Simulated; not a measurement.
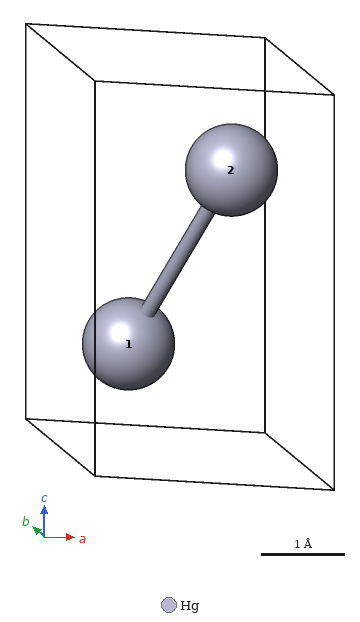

The structure as given in the input (ball-and-stick view of the cell of the calculation, seen slightly off an axis; atoms are numbered from 1 in the order of the input). An atom can appear more than once, as a periodic image.

Run report: Hg, single-point calculation

- system: Hg (P6₃/mmc, 2 atoms in the cell)
- method: DFT, PBE, all-electron PAW with datasets made for the crystal, scalar-relativistic, no spin polarisation

It belongs to a series of runs on one base structure; here: volume scaled by 0.6, crystal datasets. Figures and captions count atoms from 1; the log counts them from 0 in places.

**What the program printed**
```
hamiltonian.pseudopotentials.datasets: crystal makes datasets for this crystal and solves the spheres of its atoms anew in each pass: cutoff 260.0 eV, the density's 1040.0 eV; recipe 57a12046204d.33, for an error of 0.50 meV an atom under PBE, 1.0 meV for the cell; an energy difference from a run of another recipe may be off by several times the error for the cell, under r2SCAN by more, where some 0.1 meV an atom stays at smaller errors; Hg in spheres of 1.376 Å, 12 of its electrons in bands
band count auto-derived: 17 (N_el = 24.0; filled up to band 12; 16 by the electrons, moments and atoms)
Engine: dft, aarch64-unknown-linux-gnu
Pseudopotentials: kind: all_electron
Pseudopotential: Hg, paw, valence charge 12, recommended cutoff 260 eV (normal), crystal/all_electron/pbe/scalar/gaussian/Hg, Koelling and Harmon's equation, gaussian nucleus
Functional definition: PBE
  parameter kappa = 0.804
  parameter beta = 0.06672455060314922
  exchange = pbe_x(kappa = kappa, mu = beta*pi^2/3)
  correlation = pbe_c(beta = beta)
Crystal: 2 atoms, lattice volume = 37.547 Å³
Basis set: ecut = 260 eV, 361 PW (Γ), exchange–correlation on 32×32×54 points (8 copies of the dense FFT grid, shifted against one another)
Bands: 17, of which v1, the nominal top of the filled ones, is band 12 counted from 1 (11 counted from 0)
Symmetry: 24 space group operations
Space group: P63/mmc (ITA 194), of the structure as read, at distance tolerance 3.3e-5 Å
k-points: 120 of 1568
Non-local potential: Hg, projectors of the file, l = 0: 1, l = 1: 1, l = 2: 2
PAW form: soft (Blöchl's): semilocal exchange-correlation on the pseudo side does not see the compensation charge
PAW one-centre angular grid: Hg, 590 points (default); XC on its mesh's 1813 points in the sphere
Initial density: superposition of atomic densities (neutral atoms: chi_scale 0, normalization atom)
Initial wavefunctions: pseudopotential atomic-orbital guess
Functional: x = pbe(κ = 0.804, μ = 0.2195149727645171), c = pbe(β = 0.06672455060314922)
iter 1 solved again at ethr=2.27e-3 eV; its pass at ethr=1.00e-1 eV (dr2=5.46e-1 eV) is discarded
SCF iter   1: F=—  HF=-1067658.990037 eV  |F-HF|=—  |Δ(HF+E_count)|=         —  Δρ=3.50e-2  dr2=5.54e-1  ethr=2.27e-3  ⟨swp⟩=3.5  Hψ=12234  notcnv=0
preconditioner: auto → none  [metal: Δε(μ)=0.037 eV  Ē_g=13.731 eV  σ=0.050 eV  W_gap=0.18  n_scr=8 (ndim 8)  ℏωp=29.7 eV  f_vac=0.000  D(μ)=0.71/eV (n_scr^D=2)  sad-step TF]
SCF iter   2: F=—  HF=-1067658.866807 eV  |F-HF|=—  |Δ(HF+E_count)|=   1.23e-1  Δρ=2.23e-2  dr2=2.29e-1  ethr=2.27e-3  ⟨swp⟩=2.0  Hψ=4082  notcnv=0
iter 3 solved again at ethr=5.43e-5 eV; its pass at ethr=9.55e-4 eV (dr2=1.30e-2 eV) is discarded
SCF iter   3: F=—  HF=-1067658.779107 eV  |F-HF|=—  |Δ(HF+E_count)|=   8.77e-2  Δρ=6.71e-3  dr2=1.30e-2  ethr=5.43e-5  ⟨swp⟩=2.0  Hψ=9504  notcnv=0  defer=4
SCF iter   4: F=—  HF=-1067658.786549 eV  |F-HF|=—  |Δ(HF+E_count)|=   7.44e-3  Δρ=6.67e-4  dr2=1.56e-4  ethr=5.43e-5  ⟨swp⟩=3.1  Hψ=4579  notcnv=0  defer=3
SCF iter   5: F=—  HF=-1067658.788819 eV  |F-HF|=—  |Δ(HF+E_count)|=   2.27e-3  Δρ=6.45e-4  dr2=1.32e-4  ethr=6.51e-7  ⟨swp⟩=3.0  Hψ=6551  notcnv=0  defer=2
SCF iter   6: F=—  HF=-1067658.788822 eV  |F-HF|=—  |Δ(HF+E_count)|=   3.03e-6  Δρ=1.62e-4  dr2=8.82e-6  ethr=5.51e-7  ⟨swp⟩=2.9  Hψ=3666  notcnv=0  defer=2
SCF iter   7: F=-1067658.788824 eV  HF=-1067658.788824 eV  |F-HF|=1.28e-8  |Δ(HF+E_count)|=   2.12e-6  Δρ=8.89e-6  dr2=2.55e-8  ethr=3.67e-8  ⟨swp⟩=3.0  Hψ=3965  notcnv=0  defer=2
SCF 1 converged in 7 iterations: F = -1067658.788829 eV  dr2 = 2.55e-8
  Residual-converged pass: ⟨swp⟩=4.0  Hψ=5855  notcnv=0  max |occ|·‖R‖ = 5.1e-6 eV (tolerance 5.3e-6 eV)  dr2=3.03e-8  dr2_onsite=2.86e-8  max |Δocc| = 1.9e-9
  greatest PAW one-centre occupation: 0.929 electrons in one spin orbital (limit 2), on the Hg atom at site 0 (counted from 0), in its partial waves of l = 2
SCF converged after 7 iterations
Free energy (F): -1067658.788829 eV
Harris-Foulkes:  -1067658.788829 eV  (|F-HF|=1.28e-8)
Internal energy: -1067658.782773 eV  (E = F + TS)
E sigma→0 (E₀):  -1067658.785801 eV
Entropy (-TS):   -0.006056 eV (-3.028 meV/atom)
Past the cutoff: the bands carry plane waves up to 1.75 times it, of which those up to 1.5 times it add -0.000393 eV an atom, each by itself; the spheres take 0.000552 eV an atom off the energy for waves past 1.75 times it
By the cutoff:   a pressure is off by up to 0.010 GPa (1.2 times the spheres' own share and the shells' term, over an atom's volume, and 0.004 GPa: a bound that held against runs at twice the plane waves)
Past the cutoffs: a stress includes 0.0018 GPa for waves and charges beyond them, in addition to the slope of what the spheres take
In the spheres:  the bands' charges fall short by 2.9e-7 e at most (sound up to 1e-3)
Fermi energy:    24.296630 eV
--- Per-component energies (eV) ---
  E_band       = 409.534090
  E_kinetic    = 338.198077
  E_local      = -744.917814  (includes V_loc(G=0)·N_el)
  E_nonlocal   = 626.073858
  E_hartree    = 402.178080
  E_xc         = -147.967199
  E_vxc        = -159.033606  (∫ρ·V_xc dr)
  E_paw        = -1070220.136371  (= ΣΔE_a)
  E_vpaw       = -4796.193022  (= ΣTr[D̂ρ^β])
  E_ewald      = -2253.268445
  E_smearing   = -0.006056  (= −TS)
  E_closure    = 4341.057041  (closes the sum)
  Σ components = -1067658.788829   (vs F -1067658.788829, Δ=0.00e0)
  The terms above E_closure are by the made datasets' own strengths, without shells solved beside the bands.
--- Forces (eV/Å), atoms counted from 1 ---
  atom   1  Hg     0.00000000     0.00000000     0.00000000
  atom   2  Hg    -0.00000000    -0.00000000     0.00000000
  max |Σ_I F_I| component: 1.39e-17 eV/Å
--- Stress (GPa, compression-positive) ---
       25.548040       0.000000       0.000000
        0.000000      25.548040       0.000000
        0.000000       0.000000      25.347362
  P = ⅓ Tr σ = 25.4811 GPa (254.811 kbar)
--- Band table (eV; the first three rows and the last of 120) ---
  k-point 0: bands = ["12.8466", "14.4161", "16.0065", "16.1581", "16.1581", "16.3703", "16.3703", "16.7682", "16.7682", "17.7717", "17.7717", "21.2115", "22.8671", "36.7694", "38.0486"]
  k-point 1: bands = ["12.9659", "14.4326", "15.9882", "16.1294", "16.1294", "16.3417", "16.3417", "16.8448", "16.8448", "17.7566", "17.7566", "19.9787", "24.3200", "36.5379", "37.9557"]
  k-point 2: bands = ["13.3072", "14.4656", "15.9553", "16.0854", "16.0854", "16.2686", "16.2686", "17.0247", "17.0247", "17.7035", "17.7035", "18.4209", "26.5450", "35.7977", "37.2994"]
  k-point 119: bands = ["15.2521", "15.2521", "15.8479", "15.8479", "16.3363", "16.3363", "16.8572", "16.8572", "17.8290", "17.8290", "24.3512", "24.3512", "25.2973", "25.2973", "27.6766"]
```

This output came from the following input.

**The input**
```yaml
crystal:
  lattice:
    - [2.9710683802, 0.0, 0.0]
    - [-1.4855341901, 2.5730206936, 0.0]
    - [0.0, 0.0, 4.9116196325]
  atoms:
    - { symbol: Hg, position: [0.3333333333, 0.6666666667, 0.25] }
    - { symbol: Hg, position: [0.6666666667, 0.3333333333, 0.75] }
kpoints:
  mp_grid: { grid: [14, 14, 8] }
scf:
  occupations: { method: fermi_dirac, width: 0.05 }
hamiltonian:
  xc: pbe
  pseudopotentials: { kind: all_electron, datasets: crystal }
output:
  forces: true
  stress: true
  eigenvalues: true
```

Run as:
```bash
dft run input.yaml --threads 1 --pin off --max-ram 2048MiB --backend cpu --events-out ev --progress --plain --runs-dir out
```

**Results in brief**

| quantity | value |
| --- | --- |
| outcome | converged |
| space group (tolerance 0.01 Å) | P6₃/mmc (194) |
| electrons in bands (core shells apart) | 24 |
| free energy | −1067658.7888 eV |
| Fermi energy | 24.297 eV |
| pressure | 25.48 GPa |
| largest force (length of the vector) | under 0.001 eV/Å |
| hardware | 1 thread of Arm Neoverse V2, 24 GiB of memory available, shared host |
| wall time | 8 s |
| peak memory | 0.42 GiB |

**Remarks**

Spin–orbit coupling is left out, which matters for Hg. The cell is under a pressure of 25 GPa at this level, so it is not at its equilibrium volume.
